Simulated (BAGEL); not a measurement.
**One shape, several levels: CH7AlN− (SMILES C[NH][AlH3-])**

Wanted: a comparison of 3 runs (B3LYP/6-31G*, B3LYP/cc-pVDZ, PBE0/cc-pVDZ) of CH7AlN−. 

Program for the calculation: BAGEL 1.2.2.

4 further runs of the same task are left out: 3 that didn't finish, 1 set aside as unsound or not needed.

## Step 1: Starting point

The species is CH7AlN− (10 atoms), meant as a singlet with charge -1. As SMILES, `C[NH][AlH3-]`. Geometry: a GFN2-xTB relaxation, a rough one for these elements and not checked as a minimum.

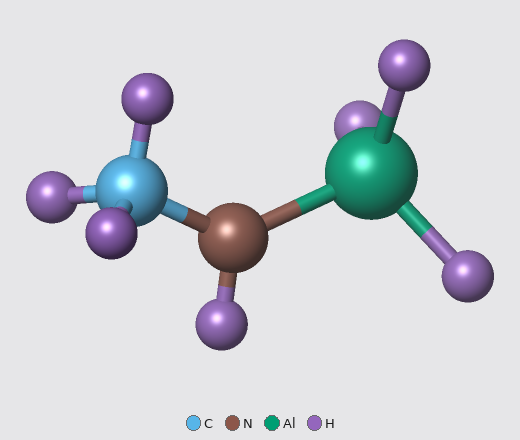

Viewed from a chosen angle; carbon blue, nitrogen brown, aluminium teal, hydrogen purple.

## Step 2: The energy at B3LYP/6-31G(d) (density fitting with qzvpp-jkfit, spherical functions) (run 1)

Input file calc.json:

```json
{ "bagel": [

{
  "title": "molecule",
  "basis": "6-31gs.json",
  "df_basis": "qzvpp-jkfit",
  "angstrom": "true",
  "geometry": [
    { "atom": "C", "xyz": [      -0.123090,       0.632070,      -1.350150 ] },
    { "atom": "N", "xyz": [      -0.545150,       0.059290,      -0.102870 ] },
    { "atom": "Al", "xyz": [       0.365670,      -0.636120,       1.341020 ] },
    { "atom": "H", "xyz": [      -0.439620,       0.042860,      -2.233040 ] },
    { "atom": "H", "xyz": [      -0.497040,       1.662550,      -1.503560 ] },
    { "atom": "H", "xyz": [       0.966450,       0.671300,      -1.351810 ] },
    { "atom": "H", "xyz": [      -1.561440,       0.035010,      -0.063020 ] },
    { "atom": "H", "xyz": [       0.643850,      -2.221140,       1.133870 ] },
    { "atom": "H", "xyz": [      -0.587960,      -0.390840,       2.634380 ] },
    { "atom": "H", "xyz": [       1.778340,       0.145010,       1.495190 ] }
  ]
},

{
  "title": "ks",
  "xc_func": "b3lyp",
  "charge": -1
},

{
  "title": "print",
  "file": "orbitals.molden",
  "orbitals": "true"
}

]}
```

The basis set 6-31G* is read from a file made from the Basis Set Exchange's data (not shown).

Launch:

```sh
$ BAGEL_NUM_THREADS=1 BAGEL calc.json > calc.out
```

Standard output:

```text
* using 1 threads per process

  ===============================================================
  ===============================================================

  *** Geometry ***

  { "atom" : "C", "xyz" : [     -0.232606,      1.194439,     -2.551414 ] },
  { "atom" : "N", "xyz" : [     -1.030184,      0.112042,     -0.194396 ] },
  { "atom" : "Al", "xyz" : [      0.691016,     -1.202093,      2.534161 ] },
[... 6 lines of this table left out ...]
  { "atom" : "H", "xyz" : [      3.360576,      0.274029,      2.825500 ] },

  Number of auxiliary basis functions:      406

  Since a DF basis is specified, we compute 2- and 3-index integrals:
    o Being stored without compression. Storage requirement is 0.012 GB

  Number of basis functions:       60
  Number of electrons      :       33

    * METHOD: MOLECULE                             0.12

  *** Kohn-Sham DFT ***

    * Removing 17367 points whose weight is below 1.00e-10
    * Grid points: 131693

  === Nuclear Repulsion ===
   106.0421451361

       - DIIS with orbital gradients will be used.

  === KS iteration (b3lyp / 6-31gs.json) ===
      0       -312.80115198          0.20127052           0.29
      1       -317.65743363          0.10024142           0.28
      2       -311.17495227          0.18667706           0.28
[... 28 lines of this table left out ...]
     31       -339.52860525          0.00000001           0.26
    * SCF iteration converged.

    * Permanent dipole moment:
           (    0.786934,    -0.855802,     1.785612) a.u.

    * METHOD: KS                                   9.00

    * METHOD: PRINT                                0.01

  ===============================================================
```

Run time: 9.6 s. Hardware: 1 thread of AMD EPYC 9R45 (Zen 5), shared host; peak memory 0.38 GiB.

## Step 3: A single-point energy at B3LYP/cc-pVDZ (density fitting with qzvpp-jkfit) (run 2)

Input file input.json:

```json
{ "bagel": [

{
  "title": "molecule",
  "basis": "cc-pvdz.json",
  "df_basis": "qzvpp-jkfit",
  "angstrom": true,
  "geometry": [
    { "atom": "C", "xyz": [      -0.123090,       0.632070,      -1.350150 ] },
    { "atom": "N", "xyz": [      -0.545150,       0.059290,      -0.102870 ] },
    { "atom": "Al", "xyz": [       0.365670,      -0.636120,       1.341020 ] },
    { "atom": "H", "xyz": [      -0.439620,       0.042860,      -2.233040 ] },
    { "atom": "H", "xyz": [      -0.497040,       1.662550,      -1.503560 ] },
    { "atom": "H", "xyz": [       0.966450,       0.671300,      -1.351810 ] },
    { "atom": "H", "xyz": [      -1.561440,       0.035010,      -0.063020 ] },
    { "atom": "H", "xyz": [       0.643850,      -2.221140,       1.133870 ] },
    { "atom": "H", "xyz": [      -0.587960,      -0.390840,       2.634380 ] },
    { "atom": "H", "xyz": [       1.778340,       0.145010,       1.495190 ] }
  ]
},

{ "title": "ks", "xc_func": "b3lyp", "charge": -1 },

{ "title": "print", "file": "orbitals.molden", "orbitals": true }

]}
```

The basis set cc-pVDZ is read from a file made from the Basis Set Exchange's data (not shown).

Launch:

```sh
$ BAGEL_NUM_THREADS=1 BAGEL input.json > input.out
```

Standard output:

```text
* using 1 threads per process

  ===============================================================
  ===============================================================

  *** Geometry ***

  { "atom" : "C", "xyz" : [     -0.232606,      1.194439,     -2.551414 ] },
  { "atom" : "N", "xyz" : [     -1.030184,      0.112042,     -0.194396 ] },
  { "atom" : "Al", "xyz" : [      0.691016,     -1.202093,      2.534161 ] },
[... 6 lines of this table left out ...]
  { "atom" : "H", "xyz" : [      3.360576,      0.274029,      2.825500 ] },

  Number of auxiliary basis functions:      406

  Since a DF basis is specified, we compute 2- and 3-index integrals:
    o Being stored without compression. Storage requirement is 0.021 GB

  Number of basis functions:       81
  Number of electrons      :       33

    * METHOD: MOLECULE                             0.13

  *** Kohn-Sham DFT ***

    * Removing 17367 points whose weight is below 1.00e-10
    * Grid points: 131693

  === Nuclear Repulsion ===
   106.0421451361

       - DIIS with orbital gradients will be used.

  === KS iteration (b3lyp / cc-pvdz.json) ===
      0       -312.58065916          0.12300388           0.29
      1       -296.98607809          0.07857681           0.28
      2       -243.37276772          0.18546693           0.28
[... 27 lines of this table left out ...]
     30       -339.54926314          0.00000000           0.30
    * SCF iteration converged.

    * Permanent dipole moment:
           (    0.789999,    -0.857122,     1.784149) a.u.

    * METHOD: KS                                  10.77

    * METHOD: PRINT                                0.01

  ===============================================================
```

Wall time 11 s (1 thread of AMD EPYC 9R45 (Zen 5), shared host); peak memory 0.47 GiB.

## Step 4: The energy at PBE0/cc-pVDZ (density fitting with qzvpp-jkfit) (run 3)

Input file calc.json:

```json
{ "bagel" : [

{
  "title" : "molecule",
  "basis" : "cc-pvdz.json",
  "df_basis" : "qzvpp-jkfit",
  "angstrom" : true,
  "geometry" : [
    { "atom" : "C", "xyz" : [      -0.123090,       0.632070,      -1.350150 ] },
    { "atom" : "N", "xyz" : [      -0.545150,       0.059290,      -0.102870 ] },
    { "atom" : "Al", "xyz" : [       0.365670,      -0.636120,       1.341020 ] },
    { "atom" : "H", "xyz" : [      -0.439620,       0.042860,      -2.233040 ] },
    { "atom" : "H", "xyz" : [      -0.497040,       1.662550,      -1.503560 ] },
    { "atom" : "H", "xyz" : [       0.966450,       0.671300,      -1.351810 ] },
    { "atom" : "H", "xyz" : [      -1.561440,       0.035010,      -0.063020 ] },
    { "atom" : "H", "xyz" : [       0.643850,      -2.221140,       1.133870 ] },
    { "atom" : "H", "xyz" : [      -0.587960,      -0.390840,       2.634380 ] },
    { "atom" : "H", "xyz" : [       1.778340,       0.145010,       1.495190 ] }
  ]
},

{ "title" : "ks", "xc_func" : "pbe0", "charge" : -1 },

{ "title" : "print", "file" : "orbitals.molden", "orbitals" : true }

]}
```

The basis set cc-pVDZ is read from a file made from the Basis Set Exchange's data (not shown).

Launch:

```sh
$ BAGEL_NUM_THREADS=1 BAGEL calc.json > calc.out
```

Standard output:

```text
* using 1 threads per process

  ===============================================================
  ===============================================================

  *** Geometry ***

  { "atom" : "C", "xyz" : [     -0.232606,      1.194439,     -2.551414 ] },
  { "atom" : "N", "xyz" : [     -1.030184,      0.112042,     -0.194396 ] },
  { "atom" : "Al", "xyz" : [      0.691016,     -1.202093,      2.534161 ] },
[... 6 lines of this table left out ...]
  { "atom" : "H", "xyz" : [      3.360576,      0.274029,      2.825500 ] },

  Number of auxiliary basis functions:      406

  Since a DF basis is specified, we compute 2- and 3-index integrals:
    o Being stored without compression. Storage requirement is 0.021 GB

  Number of basis functions:       81
  Number of electrons      :       33

    * METHOD: MOLECULE                             0.14

  *** Kohn-Sham DFT ***

    * Removing 17367 points whose weight is below 1.00e-10
    * Grid points: 131693

  === Nuclear Repulsion ===
   106.0421451361

       - DIIS with orbital gradients will be used.

  === KS iteration (pbe0 / cc-pvdz.json) ===
      0       -312.32618521          0.12280070           0.34
      1       -296.96793826          0.07984557           0.28
      2       -243.95310961          0.18439083           0.28
[... 23 lines of this table left out ...]
     26       -339.28526237          0.00000000           0.28
    * SCF iteration converged.

    * Permanent dipole moment:
           (    0.795059,    -0.865589,     1.800068) a.u.

    * METHOD: KS                                   8.84

    * METHOD: PRINT                                0.01

  ===============================================================
```

Run time: 9.3 s. Hardware: 1 thread of AMD EPYC 9R45 (Zen 5), shared host; peak memory 0.47 GiB.

## Step 5: The series

| run | level | energy (Eh) | HOMO energy (eV) | LUMO energy (eV) | HOMO–LUMO gap (eV) | wall time |
| --- | --- | --- | --- | --- | --- | --- |
| 1 | B3LYP/6-31G* (density fitting with qzvpp-jkfit, spherical functions) | -339.528605 | -0.13 | 5.75 | 5.88 | 9.6 s |
| 2 | B3LYP/cc-pVDZ (density fitting with qzvpp-jkfit) | -339.549263 | -0.25 | 5.61 | 5.87 | 11 s |
| 3 | PBE0/cc-pVDZ (density fitting with qzvpp-jkfit) | -339.285262 | -0.50 | 5.89 | 6.38 | 9.3 s |

## Step 6: What came out

| quantity | value |
| --- | --- |
| run 3: total energy | -339.28526 Eh |
| run 3: HOMO energy | -0.50 eV |
| run 3: LUMO energy | 5.89 eV |
| run 3: HOMO–LUMO gap (to an unbound level, set by the basis) | 6.38 eV |

The HOMO–LUMO gap runs from 5.87 eV (B3LYP/cc-pVDZ) to 6.38 eV (PBE0/cc-pVDZ). The empty levels of an anion lie above zero and hang on the basis. Totals of different functionals can't be ranked against each other. All runs together took 30 s, the longest 11 s.
